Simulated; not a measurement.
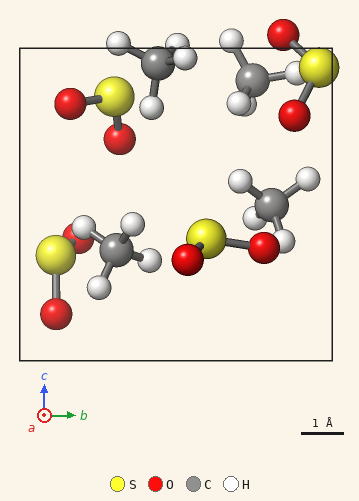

Starting frame of a dynamics run of a periodic cell with 4 SO2 + 4 CH4 at 1.214 g/cm³. A ball-and-stick model of the simulation cell, seen along the a axis.

Level of theory: DFT PBE-D3(BJ), scalar-relativistic, plane waves, PAW.

Input file:
```yaml
crystal:
  lattice:
    - [7.596674, 0.0, 0.0]
    - [0.0, 7.596674, 0.0]
    - [0.0, 0.0, 7.596674]
  atoms:
    - { symbol: S, position: [0.74159702, 0.95361146, 0.93447073] }
    - { symbol: O, position: [0.62765569, 0.83931535, 1.03865113] }
    - { symbol: O, position: [0.82554705, 0.8751639, 0.78030296] }
    - { symbol: S, position: [-0.04812572, 0.59333, 0.38617939] }
    - { symbol: O, position: [0.12096628, 0.53360767, 0.31919302] }
    - { symbol: O, position: [-0.09360197, 0.77743072, 0.35723736] }
    - { symbol: S, position: [1.07686986, 0.1119768, 0.33400738] }
    - { symbol: O, position: [1.11533875, 0.11298166, 0.14558848] }
    - { symbol: O, position: [0.9077862, 0.18355551, 0.38895488] }
    - { symbol: S, position: [0.29884691, 0.29873793, 0.84124376] }
    - { symbol: O, position: [0.16401504, 0.31609588, 0.70535881] }
    - { symbol: O, position: [0.42761296, 0.15813894, 0.81812886] }
    - { symbol: C, position: [0.50950595, 0.30593593, 0.35025015] }
    - { symbol: H, position: [0.4419283, 0.20123555, 0.4228829] }
    - { symbol: H, position: [0.56628771, 0.25007912, 0.23021828] }
    - { symbol: H, position: [0.61610669, 0.35728297, 0.43267725] }
    - { symbol: H, position: [0.41774869, 0.41178055, 0.31710835] }
    - { symbol: C, position: [0.23206524, 0.74162039, 0.89321142] }
    - { symbol: H, position: [0.24359278, 0.88315892, 0.91661265] }
    - { symbol: H, position: [0.22615241, 0.67326415, 1.02000177] }
    - { symbol: H, position: [0.34762702, 0.69736872, 0.81959683] }
    - { symbol: H, position: [0.11243209, 0.715346, 0.81697937] }
    - { symbol: C, position: [0.47485375, 0.80229504, 0.49440342] }
    - { symbol: H, position: [0.45410591, 0.91822725, 0.57779147] }
    - { symbol: H, position: [0.34748647, 0.7488415, 0.45249399] }
    - { symbol: H, position: [0.54595846, 0.70195016, 0.57049953] }
    - { symbol: H, position: [0.55225949, 0.83824483, 0.37848346] }
    - { symbol: C, position: [0.79476982, 0.43862285, 0.94773689] }
    - { symbol: H, position: [0.7738892, 0.41802831, 0.80617016] }
    - { symbol: H, position: [0.90926734, 0.52502877, 0.96472894] }
    - { symbol: H, position: [0.82110112, 0.31192526, 1.0115887] }
    - { symbol: H, position: [0.67842321, 0.50053871, 1.006062] }
basis:
  ecutwfc: 420.0
kpoints:
  mp_grid: { grid: [1, 1, 1] }
hamiltonian:
  xc: pbe
  dispersion: d3bj
scf:
  occupations: { method: fermi_dirac, width: 0.02 }
  lower_state_search: "off"
md:
  timestep: 0.5
  n_steps: 300
  ensemble: nvt_langevin
  temperature: 500.0
  initial_velocities: maxwell_boltzmann
  seed: 750126
  friction: 0.02
```

Command:
```bash
dft run input.yaml --threads 1 --pin off --max-ram 3072MiB --backend cpu --events-out ev --progress --plain --runs-dir out
```

Predict how the run goes.

The mean temperature in the second half is 464 K (standard deviation 46 K). The potential energy is still drifting at the end, so the run hasn't reached equilibrium. The potential energy in the second half lies on average 44.1 meV per atom above the first frame. In the second half of the run the atoms are, in the root-mean-square, this far from where they began (common drift taken out): H 1.19 Å, O 0.52 Å, S 0.44 Å, C 0.42 Å. The heavy atoms stay within a fraction of a molecule's size of their starting places, while the hydrogen atoms travel further, as molecules turn; so short a run doesn't tell a liquid from a solid.

Along the run (each row but the first and the last is the mean over the interval that it begins):

| time (fs) | potential energy (meV/atom) | T (K) |
| --- | --- | --- |
| 0.0 | 0.0 | 484 |
| 25.0 | 36.0 | 387 |
| 50.0 | 39.9 | 452 |
| 75.0 | 40.7 | 442 |
| 100.0 | 41.8 | 487 |
| 125.0 | 49.8 | 463 |
| 150.0 | 45.4 | 448 |

The paths of the atoms:

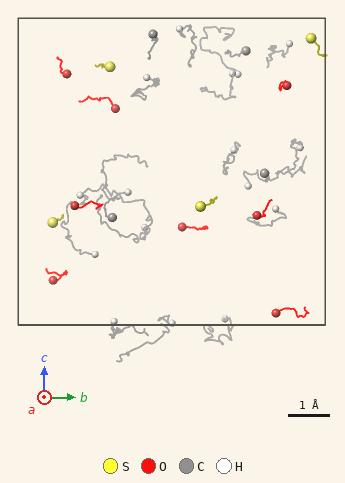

Limits of the set-up: the periodic images lie only 7.6 Å apart, so the values are limited by the cell's size.

Time and hardware: a run of the PBE-D3(BJ) dynamics calculation behind this (32 atoms in its input) needed 6.9 min (wall time) on one thread of Arm Neoverse V2. The host was shared with other jobs. The program was a development build.
